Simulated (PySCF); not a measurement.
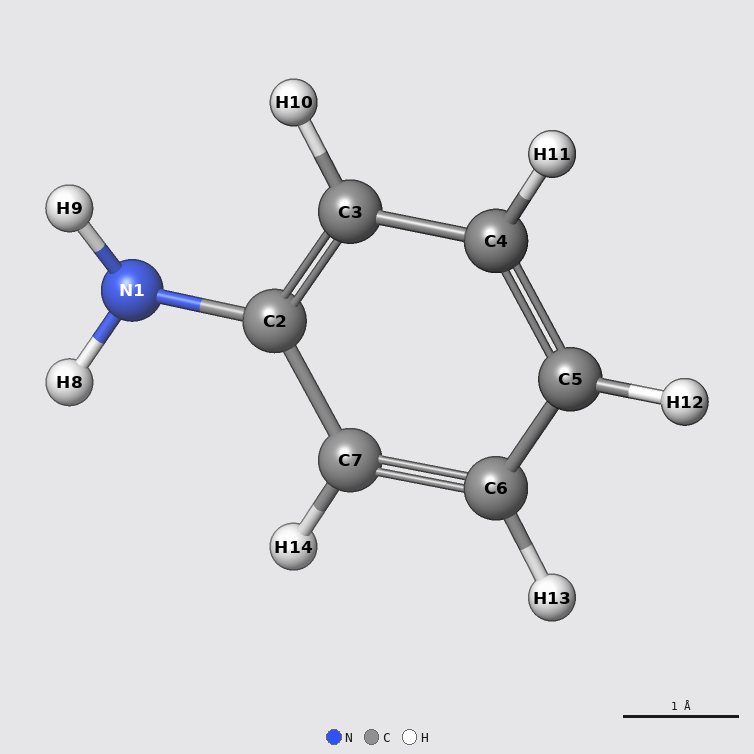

The computed structure is the end point of a PBE0-D3(BJ)/def2-SVP optimisation. No frequency run is at hand to confirm it as a minimum.

List the bonds and their lengths.

| bond | length (Å) | order |
| --- | --- | --- |
| N1–C2 | 1.381 | single |
| N1–H8 | 1.011 | single |
| N1–H9 | 1.011 | single |
| C2–C3 | 1.406 | aromatic |
| C2–C7 | 1.406 | aromatic |
| C3–C4 | 1.391 | aromatic |
| C3–H10 | 1.094 | single |
| C4–C5 | 1.395 | aromatic |
| C4–H11 | 1.093 | single |
| C5–C6 | 1.395 | aromatic |
| C5–H12 | 1.092 | single |
| C6–C7 | 1.391 | aromatic |
| C6–H13 | 1.093 | single |
| C7–H14 | 1.094 | single |

Timing: the PBE0-D3(BJ)/def2-SVP geometry optimisation behind this (14 atoms in its input) took 27 s of wall time on one thread (processor not recorded).
